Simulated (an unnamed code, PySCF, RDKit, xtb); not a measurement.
# Isomers of C4H9GaO2, a sample narrowed down, part 3 of 3

A sample of isomers of C4H9GaO2 is drawn. Aim: find which of them has the lowest free energy at 298.15 K, then its properties. The sample is small against all isomers, and the most stable one of this formula need not be in it.

xtb, the unnamed code and PySCF; isolated molecules. Earlier steps stand in the parts before.

## (15) Electronic excitations (TD-PBE0/def2-SVPD)

An in-house driver calls PySCF's response routines at TD-PBE0/def2-SVPD; it has no typed input.

The program printed:

```text
coarse grid: 60744 points
cycle   1  E = -2231.8752649410  dE =  1.642e-01  |g| = 1.086e+00  |ddm| = 5.346e+00
cycle   2  E = -2231.2267623861  dE =  6.485e-01  |g| = 2.112e+00  |ddm| = 4.452e+00
cycle   3  E = -2232.0850638834  dE = -8.583e-01  |g| = 2.622e-01  |ddm| = 3.059e+00
cycle   4  E = -2232.0983741939  dE = -1.331e-02  |g| = 8.675e-02  |ddm| = 3.602e-01
cycle   5  E = -2232.0994571072  dE = -1.083e-03  |g| = 3.752e-02  |ddm| = 1.298e-01
cycle   6  E = -2232.0997282762  dE = -2.712e-04  |g| = 7.587e-03  |ddm| = 4.552e-02
cycle   7  E = -2232.0997387903  dE = -1.051e-05  |g| = 1.857e-03  |ddm| = 1.325e-02
cycle   8  E = -2232.0997393984  dE = -6.081e-07  |g| = 4.115e-04  |ddm| = 2.906e-03
final grid: 128888 points
cycle   9  E = -2232.0997867744  dE = -2.648e-08  |g| = 6.338e-04  |ddm| = 7.661e-03
cycle  10  E = -2232.0997865683  dE =  2.061e-07  |g| = 1.202e-03  |ddm| = 1.788e-03
cycle  11  E = -2232.0997868547  dE = -2.864e-07  |g| = 1.429e-04  |ddm| = 1.114e-03
cycle  12  E = -2232.0997868588  dE = -4.148e-09  |g| = 1.038e-05  |ddm| = 1.609e-04
cycle  13  E = -2232.0997868588  dE = -1.273e-11  |g| = 6.072e-06  |ddm| = 2.544e-05
converged SCF energy = -2232.0997868588

Static polarisability (au): isotropic 83.014, principal 72.094 79.328 97.620

Singlet excitations
state   eV       nm        f      main configurations
  1   4.5233    274.1   0.00101   H->L 0.48, H-3->L 0.43
  2   4.9766    249.1   0.02423   H-1->L 0.61, H-2->L 0.31
  3   5.0294    246.5   0.00203   H->L 0.45, H-3->L 0.37, H-1->L 0.13
  4   5.2667    235.4   0.01528   H-2->L 0.53, H-1->L 0.25, H-3->L 0.19
  5   6.3128    196.4   0.01428   H->L+1 0.93
  6   6.4860    191.2   0.01965   H-1->L+1 0.85, H-1->L+2 0.10
  7   6.7615    183.4   0.01325   H->L+2 0.61, H-1->L+2 0.14
  8   6.9379    178.7   0.04506   H-2->L+1 0.43, H-1->L+2 0.38

Triplet excitations (Tamm-Dancoff, eV): 4.0154 4.5152 4.9091
```

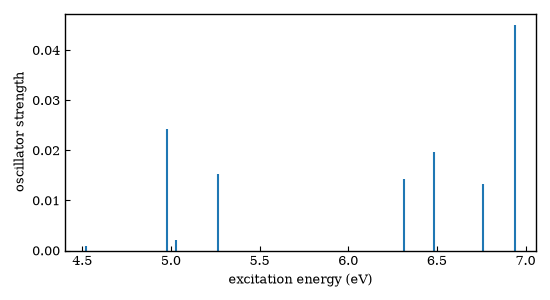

Vertical excitations as sticks.

The roots found:

| excited state | energy (eV) | strength |
| --- | --- | --- |
| 1 | 4.523 | 0.0010 |
| 2 | 4.977 | 0.0242 |
| 3 | 5.029 | 0.0020 |
| 4 | 5.267 | 0.0153 |
| 5 | 6.313 | 0.0143 |
| 6 | 6.486 | 0.0197 |
| 7 | 6.761 | 0.0132 |
| 8 | 6.938 | 0.0451 |

## (16) NMR shieldings (GIAO PBE0/pcSseg-1)

An in-house driver calls PySCF's response routines at GIAO PBE0/pcSseg-1; it has no typed input.

The program printed:

```text
coarse grid: 60744 points
cycle   1  E = -2232.0472593065  dE =  1.783e-01  |g| = 1.395e+00  |ddm| = 3.624e+00
cycle   2  E = -2231.3428718010  dE =  7.044e-01  |g| = 2.379e+00  |ddm| = 2.506e+00
cycle   3  E = -2232.2873583222  dE = -9.445e-01  |g| = 4.033e-01  |ddm| = 1.980e+00
cycle   4  E = -2232.3161779451  dE = -2.882e-02  |g| = 1.149e-01  |ddm| = 3.217e-01
cycle   5  E = -2232.3177042023  dE = -1.526e-03  |g| = 4.845e-02  |ddm| = 9.547e-02
cycle   6  E = -2232.3181212741  dE = -4.171e-04  |g| = 1.090e-02  |ddm| = 3.774e-02
cycle   7  E = -2232.3181414121  dE = -2.014e-05  |g| = 2.634e-03  |ddm| = 9.091e-03
cycle   8  E = -2232.3181427563  dE = -1.344e-06  |g| = 6.145e-04  |ddm| = 2.435e-03
final grid: 128888 points
cycle   9  E = -2232.3181729724  dE =  4.835e-08  |g| = 8.996e-04  |ddm| = 1.654e-03
cycle  10  E = -2232.3181726113  dE =  3.611e-07  |g| = 1.623e-03  |ddm| = 1.724e-03
cycle  11  E = -2232.3181731432  dE = -5.319e-07  |g| = 2.344e-04  |ddm| = 1.133e-03
cycle  12  E = -2232.3181731542  dE = -1.102e-08  |g| = 1.941e-05  |ddm| = 1.582e-04
cycle  13  E = -2232.3181731543  dE = -5.366e-11  |g| = 8.562e-06  |ddm| = 1.774e-05
converged SCF energy = -2232.3181731543

GIAO shielding tensors (ppm)
atom      isotropic    diamagn.    paramagn.     s11        s22        s33       span
  0 C      127.420     243.092    -115.672     98.418    102.290    181.554     83.137
  1 C      195.924     255.429     -59.505    190.328    196.259    201.183     10.855
  2 C      146.360     264.485    -118.124    109.824    140.531    188.725     78.901
  3 C      -43.602     249.884    -293.486   -151.238    -79.545     99.976    251.214
  4 Ga    1388.050    2640.300   -1252.249   1182.580   1312.979   1668.592    486.013
  5 O      264.319     402.804    -138.485    133.956    316.843    342.159    208.202
  6 O     -296.720     405.628    -702.348   -764.892   -399.956    274.688   1039.581
  7 H       27.322      27.034       0.288     22.994     24.630     34.342     11.349
  8 H       27.348      31.067      -3.719     22.310     26.271     33.463     11.153
  9 H       27.233      29.203      -1.970     23.051     24.318     34.331     11.280
 10 H       30.813      33.101      -2.288     25.617     28.319     38.504     12.887
 11 H       31.558      31.941      -0.383     26.442     28.757     39.475     13.033
 12 H       31.413      30.275       1.139     26.526     27.968     39.747     13.221
 13 H       28.924      31.031      -2.107     25.948     26.943     33.880      7.932
 14 H       28.775      30.219      -1.444     23.687     28.431     34.206     10.519
 15 H       21.296      26.665      -5.369     19.139     20.211     24.538      5.398
```

Isotropic shieldings, averaged over atoms that the bond graph makes equivalent (absolute, not shifts):

| atoms | shielding (ppm) |
| --- | --- |
| C1 | 127.4 |
| C2 | 195.9 |
| C3 | 146.4 |
| C4 | -43.6 |
| Ga5 | 1388.1 |
| O6 | 264.3 |
| O7 | -296.7 |
| H8, H9, H10 | 27.30 |
| H11, H12, H13 | 31.26 |
| H14, H15 | 28.85 |
| H16 | 21.30 |

## (17) The cation at the same geometry (PBE0/def2-SVPD)

File input.yaml:

```yaml
crystal:
  periodic: [false, false, false]
  atoms:
    - {symbol: C, position_ang: [-1.273534, 1.301764, 2.683038]}
    - {symbol: C, position_ang: [-0.879021, -0.448167, -0.528129]}
    - {symbol: C, position_ang: [-0.653813, 3.048539, -1.345216]}
    - {symbol: C, position_ang: [0.793843, 2.826219, -1.457828]}
    - {symbol: Ga, position_ang: [-0.831191, 1.463326, -0.114903]}
    - {symbol: O, position_ang: [-1.219264, 2.089181, 1.526304]}
    - {symbol: O, position_ang: [1.343100, 2.106488, -0.616606]}
    - {symbol: H, position_ang: [-2.112353, 1.628310, 3.326140]}
    - {symbol: H, position_ang: [-1.422682, 0.220701, 2.478634]}
    - {symbol: H, position_ang: [-0.346029, 1.395867, 3.282004]}
    - {symbol: H, position_ang: [-0.301907, -1.017292, 0.216853]}
    - {symbol: H, position_ang: [-0.453680, -0.647199, -1.523144]}
    - {symbol: H, position_ang: [-1.915442, -0.820966, -0.513676]}
    - {symbol: H, position_ang: [-1.174888, 3.263399, -2.288401]}
    - {symbol: H, position_ang: [-0.828051, 3.884576, -0.640969]}
    - {symbol: H, position_ang: [1.407962, 3.251998, -2.287572]}
basis:
  gaussian:
    orbitals: def2-SVPD
total_charge: 1
magnetization:
  spin_polarized: true
  initial_magnetization: 1
hamiltonian:
  xc: pbe0
```

Command:

```console
$ dft run input.yaml --threads 2 --pin off --max-ram 5220MiB --events-out events.jsonl --progress --plain --runs-dir runs
```

The program printed, shortened:

```text
Warning: RAYON_NUM_THREADS=2 ignored (pool sized by the plan → 2); use --threads N
[... 2 set-up lines as earlier in the session ...]
[...]
2072 factors; their error is unknown
[...]
mean field -60729.29966251 eV, -2231.7605987995 hartree, gradient 6.9e-6 eV, S^2 0.759139; 6 other end points of the search recorded, 0 dependent functions left out
reference -60729.29970880 eV, -2231.7606005006 hartree; 40, 39 occupied and 196, 197 virtual orbitals, 2072 factors
Total energy: -60729.29970880 eV, -2231.7606005006 hartree
```

Wall time 1.9 min (2 threads of Intel Xeon at 2.50GHz (Skylake/Cascade Lake), shared host); peak memory 1.3 GiB.

Difference from the parent: 9.23 eV.

## (18) The anion at the same geometry (PBE0/def2-SVPD)

File input.yaml:

```yaml
crystal:
  periodic: [false, false, false]
  atoms:
    - symbol: C
      position_ang: [-1.273534, 1.301764, 2.683038]
    - symbol: C
      position_ang: [-0.879021, -0.448167, -0.528129]
    - symbol: C
      position_ang: [-0.653813, 3.048539, -1.345216]
    - symbol: C
      position_ang: [0.793843, 2.826219, -1.457828]
    - symbol: Ga
      position_ang: [-0.831191, 1.463326, -0.114903]
    - symbol: O
      position_ang: [-1.219264, 2.089181, 1.526304]
    - symbol: O
      position_ang: [1.343100, 2.106488, -0.616606]
    - symbol: H
      position_ang: [-2.112353, 1.628310, 3.326140]
    - symbol: H
      position_ang: [-1.422682, 0.220701, 2.478634]
    - symbol: H
      position_ang: [-0.346029, 1.395867, 3.282004]
    - symbol: H
      position_ang: [-0.301907, -1.017292, 0.216853]
    - symbol: H
      position_ang: [-0.453680, -0.647199, -1.523144]
    - symbol: H
      position_ang: [-1.915442, -0.820966, -0.513676]
    - symbol: H
      position_ang: [-1.174888, 3.263399, -2.288401]
    - symbol: H
      position_ang: [-0.828051, 3.884576, -0.640969]
    - symbol: H
      position_ang: [1.407962, 3.251998, -2.287572]
basis:
  gaussian:
    orbitals: def2-SVPD
total_charge: -1
magnetization:
  spin_polarized: true
  initial_magnetization: 1
hamiltonian:
  xc: {name: PBE0}
scf:
  lower_state_search: "off"
```

Command:

```console
$ dft run input.yaml --threads 2 --pin off --max-ram 5220MiB --events-out events.jsonl --progress --plain --runs-dir runs
```

The program printed, shortened:

```text
Warning: RAYON_NUM_THREADS=2 ignored (pool sized by the plan → 2); use --threads N
[... 2 set-up lines as earlier in the session ...]
[...]
2072 factors; their error is unknown
[...]
mean field -60738.11324887 eV, -2232.0844921241 hartree, gradient 3.3e-6 eV, S^2 0.755158; 0 other end points of the search recorded, 0 dependent functions left out
reference -60738.11330993 eV, -2232.0844943682 hartree; 41, 40 occupied and 195, 196 virtual orbitals, 2072 factors
Total energy: -60738.11330993 eV, -2232.0844943682 hartree
Checks for a lower state left out: stability, starts, cluster_reference, orbital_swaps, neighbouring_geometries, increment
```

Wall time 32 s (2 threads of Intel Xeon at 2.50GHz (Skylake/Cascade Lake), shared host); peak memory 1.1 GiB.

Parent less the species with the added electron: -0.41 eV. In this basis the extra electron isn't bound at this geometry, so the number hangs on the basis; a diffuse state bound by the dipole can't be described by it.

## (19) The triplet at the same geometry (PBE0/def2-SVPD)

File input.yaml:

```yaml
crystal:
  periodic: [false, false, false]
  atoms:
    - {symbol: C, position_ang: [-1.273534, 1.301764, 2.683038]}
    - {symbol: C, position_ang: [-0.879021, -0.448167, -0.528129]}
    - {symbol: C, position_ang: [-0.653813, 3.048539, -1.345216]}
    - {symbol: C, position_ang: [0.793843, 2.826219, -1.457828]}
    - {symbol: Ga, position_ang: [-0.831191, 1.463326, -0.114903]}
    - {symbol: O, position_ang: [-1.219264, 2.089181, 1.526304]}
    - {symbol: O, position_ang: [1.343100, 2.106488, -0.616606]}
    - {symbol: H, position_ang: [-2.112353, 1.628310, 3.326140]}
    - {symbol: H, position_ang: [-1.422682, 0.220701, 2.478634]}
    - {symbol: H, position_ang: [-0.346029, 1.395867, 3.282004]}
    - {symbol: H, position_ang: [-0.301907, -1.017292, 0.216853]}
    - {symbol: H, position_ang: [-0.453680, -0.647199, -1.523144]}
    - {symbol: H, position_ang: [-1.915442, -0.820966, -0.513676]}
    - {symbol: H, position_ang: [-1.174888, 3.263399, -2.288401]}
    - {symbol: H, position_ang: [-0.828051, 3.884576, -0.640969]}
    - {symbol: H, position_ang: [1.407962, 3.251998, -2.287572]}
basis:
  gaussian: {orbitals: def2-SVPD}
magnetization: {spin_polarized: true, initial_magnetization: 2}
hamiltonian: {xc: pbe0}
```

Command:

```console
$ dft run input.yaml --threads 2 --pin off --max-ram 5220MiB --events-out events.jsonl --progress --plain --runs-dir runs
```

The program printed, shortened:

```text
Warning: RAYON_NUM_THREADS=2 ignored (pool sized by the plan → 2); use --threads N
[... 2 set-up lines as earlier in the session ...]
[...]
2072 factors; their error is unknown
[...]
mean field -60734.55118514 eV, -2231.9535886964 hartree, gradient 1.5e-5 eV, S^2 2.008955; 2 other end points of the search recorded, 0 dependent functions left out
reference -60734.55123445 eV, -2231.9535905086 hartree; 41, 39 occupied and 195, 197 virtual orbitals, 2072 factors
Total energy: -60734.55123445 eV, -2231.9535905086 hartree
```

It took 59 s on 2 threads of Intel Xeon at 2.50GHz (Skylake/Cascade Lake), shared host; peak memory 1.3 GiB.

It lies 3.98 eV above the singlet.

## (20) Results

The summary covers parts 1 to 3.

```
                                           quantity                                                                                                                             value
                             lowest structure found                                                                                                  C[O][Ga]([CH3])[CH2]C=O, singlet
                                      next finalist                                                                        C[O][Ga]([CH3])[CH2]C=O, singlet, 0.3 kcal/mol higher in G
          share at equilibrium, among the finalists                                                                                                                            62.8 %
                                             funnel  13 starts, 11 minima at GFN2-xTB from these starts (15 with those found later), 8 screening runs, 2 rescued, 3 relaxed, 3 ranked
                     dipole moment (PBE0/def2-SVPD)                                                                                                                            2.45 D
                       HOMO energy (PBE0/def2-SVPD)                                                                                                                          -7.31 eV
                       LUMO energy (PBE0/def2-SVPD)                                                                                                                          -1.52 eV
                     HOMO–LUMO gap (PBE0/def2-SVPD)                                                                                                                           5.79 eV
              lowest excitation (TD-PBE0/def2-SVPD)                                                                                                               4.52 eV (f = 0.001)
       strongest of the states computed, same level                                                                                                               6.94 eV (f = 0.045)
lowest triplet excitation, same level, Tamm-Dancoff                                                                                                                           4.02 eV
                         vertical ionisation energy                                                                                                                           9.23 eV
                         vertical electron affinity                                                                                -0.41 eV (unbound: the value depends on the basis)
                      vertical triplet less singlet                                                                                                                          +3.98 eV
```

`C[O][Ga]([CH3])[CH2]C=O` comes out lowest. The next finalist is drawn with the same bonds. At 0.3 kcal/mol the two aren't resolved. r2SCAN-D4/def2-SVP, relaxed, HF/def2-SVP and MP2/def2-SVP already put its bonding pattern lowest among the structures in one piece. One minimum inside the window was never screened. The search is not exhaustive (a finite list of starts, one conformer a finalist), so a lower isomer can't be ruled out. Only 4 drawn patterns were tried, so whole families of isomers are missing, and the result ranks this sample alone.
